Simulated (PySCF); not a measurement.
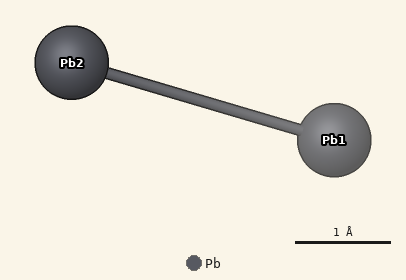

This is the input geometry for a relaxation of Pb2. Style: ball-and-stick. Shown from a free direction.

Level of theory: RKS BP86, Pb def2-SVP with ECP60; non-relativistic Hamiltonian with scalar-relativistic core potentials; density fitting (PySCF).

Input file:
```
mol = gto.M(atom='''
Pb     0.00000     0.00000     1.52500
Pb     0.00000     0.00000    -1.52500''',
    basis={'Pb': 'def2-SVP'},
    ecp={'Pb': 'def2-SVP'},
    charge=0, spin=0)
mf = dft.RKS(mol, xc='B88,P86')
mf.grids.atom_grid = (50, 194)  # f atoms: at least (60, 302), unpruned
mf = mf.density_fit()  # Pb def2-universal-JKFIT
mf.conv_tol = 1e-08; mf.max_cycle = 55
mf.kernel(dm0)
# quasi-Newton relaxation in Cartesian coordinates to a largest gradient under 0.00045 Eh/bohr, steps kept in the point group
```

Run as
```bash
OMP_NUM_THREADS=2 python run.py
```

**Predict the outcome.**

The largest moves after the best rigid fit, 0.041 Å, are those of Pb1 and Pb2. Some distances before and after: Pb1–Pb2 3.050 → 2.967 Å. Over 3 geometry steps the energy falls by 0.46 kcal/mol. The largest force component goes from 0.45 to 0.0031 eV/Å. Cost: 27 s on 2 threads of Intel(R) Xeon(R) Platinum 8488C (Sapphire Rapids) (shared host), peak memory 0.34 GiB.

History of the run:

```
step  E − E(0), kcal/mol  largest force component, eV/Å
   0                0.00                         0.4519
   1               -0.36                         0.2216
   2               -0.45                         0.0459
   3               -0.46                         0.0031
```

The structure at the end:

```xyz
2

Pb    0.0000    0.0000    1.4836
Pb    0.0000    0.0000   -1.4836
```
